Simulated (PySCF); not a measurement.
## Frequency calculation, with input and output: SiH₂Cl₂O

- system: SiH₂Cl₂O
- method: RKS PBE0-D4/def2-TZVP, density fitting (PySCF 2.14.0)

The geometry comes from this level: PBE0-D4/def2-TZVP.

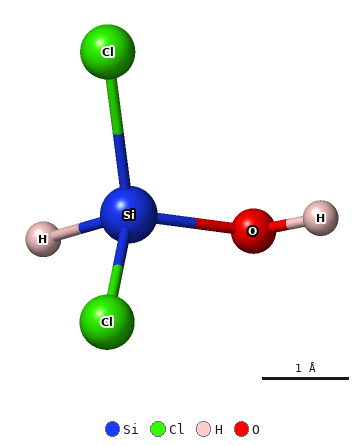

The structure (ball-and-stick view, seen at a tilt). Bond lengths as drawn: Cl–Si 2.04 Å, H–O 0.96 Å, H–Si 1.47 Å and O–Si 1.62 Å.

Results in brief:

| quantity | value |
| --- | --- |
| outcome | converged |
| total energy | −34995.2467 eV |
| hardware | 4 threads of Intel Xeon, 54 GiB of memory available, shared host |
| wall time | 96 s (CPU time 4.8 min) |
| peak memory | 2.1 GiB |

The input:
```python
import json, numpy as np
from pyscf import gto, scf, dft, mp, cc
EV, BOHR = 27.211386245988, 0.529177210903
mol = gto.M(atom="""
Si -0.699841 0.107813 -0.983145
Cl 0.392586 -1.421045 -1.781372
Cl -2.116748 -0.721624 0.230366
H -1.347760 0.868910 -2.056662
O 0.244637 1.138338 -0.162369
H 0.750379 0.818646 0.587429
""", basis="def2-tzvp", charge=0, spin=0, max_memory=8670, verbose=0)
def mean_field(mol, dm=None):
    mf = dft.RKS(mol, xc="pbe0").density_fit()
    mf.conv_tol = 1e-9; mf.grids.level = 4
    mf.kernel(dm0=dm)
    if not mf.converged: mf = mf.newton().run(mf.mo_coeff, mf.mo_occ)
    assert mf.converged
    return mf
def d4(mol):
    from pyscf.dispersion.dftd4 import DFTD4Dispersion
    real = gto.M(atom=[(mol.atom_pure_symbol(i), mol.atom_coord(i)) for i in range(6)], unit='B', charge=mol.charge, spin=None, basis='def2-svp', verbose=0)
    r = DFTD4Dispersion(real, xc="pbe0", atm=True).get_dispersion(grad=True); return r["energy"], r["gradient"]
def energy_and_gradient(mol, dm=None):
    mf = mean_field(mol, dm); e, g = d4(mol)
    return mf, (mf.e_tot + e) * EV, (mf.nuc_grad_method().kernel()[:6] + g) * EV / BOHR
out = {}
from pyscf.hessian import thermo
mf = mean_field(mol); n = mol.natm; h = mf.Hessian().kernel(); x0 = mol.atom_coords()
for i in range(n):
    for a in range(3):
        g = []
        for s in (1, -1):
            x = x0.copy(); x[i, a] += s * 0.005; g.append(d4(mol.set_geom_(x, unit='B', inplace=False))[1])
        h[i, :, a, :] += (g[0] - g[1]) / 0.01
for i in range(n): h[i, i] -= h[i].sum(0)  # translational sum rule: the analytic Hessian lacks the grid's response
w = thermo.harmonic_analysis(mol, h, imaginary_freq=False)['freq_wavenumber']; r = w[w > 0] * 1.239842e-4; T = [298.15, 498.15, 698.15, 898.15]
print("Vibrations: " + " ".join(f"{a:.2f}" for a in w) + f" cm⁻¹, zero-point energy {r.sum() / 2:.6f} eV")
A = [r.sum() / 2 + 8.617333e-5 * t * np.log(1 - np.exp(-r / 8.617333e-5 / t)).sum() for t in T]
out.update(energy=(mf.e_tot + d4(mol)[0]) * EV, converged=True, hessian=(h.transpose(0, 2, 1, 3).reshape(3 * n, -1) * EV / BOHR**2).round(5).tolist(), temperatures=T, free_energy=A)
out['s2'] = mf.spin_square()[0]; out['nelec'] = mol.nelec
print(f"Total energy {out['energy']:.6f} eV, <S^2> {out['s2']:.4f}")
json.dump(out, open("out.json", "w"), default=float)
```

Launched with:
```bash
OMP_NUM_THREADS=4 python run.py
```

Log:
```
Vibrations: 178.55 184.64 296.26 297.53 516.90 586.15 779.95 806.65 865.04 958.74 2317.91 3913.28 cm⁻¹, zero-point energy 0.725407 eV
Total energy -34995.246719 eV, <S^2> 0.0000
```

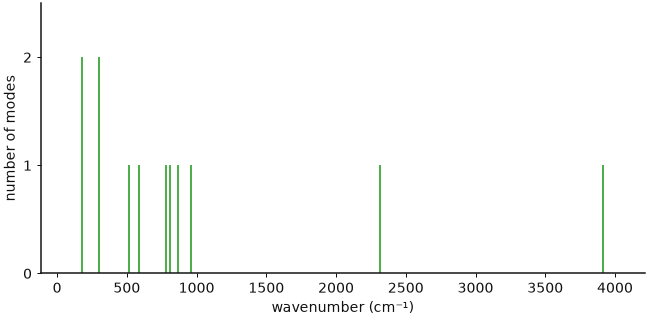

Harmonic vibrational wavenumbers from the force constants; neighbouring modes closer than 17 cm⁻¹ are counted in one stick. 12 modes from 179 to 3913 cm⁻¹, none imaginary.
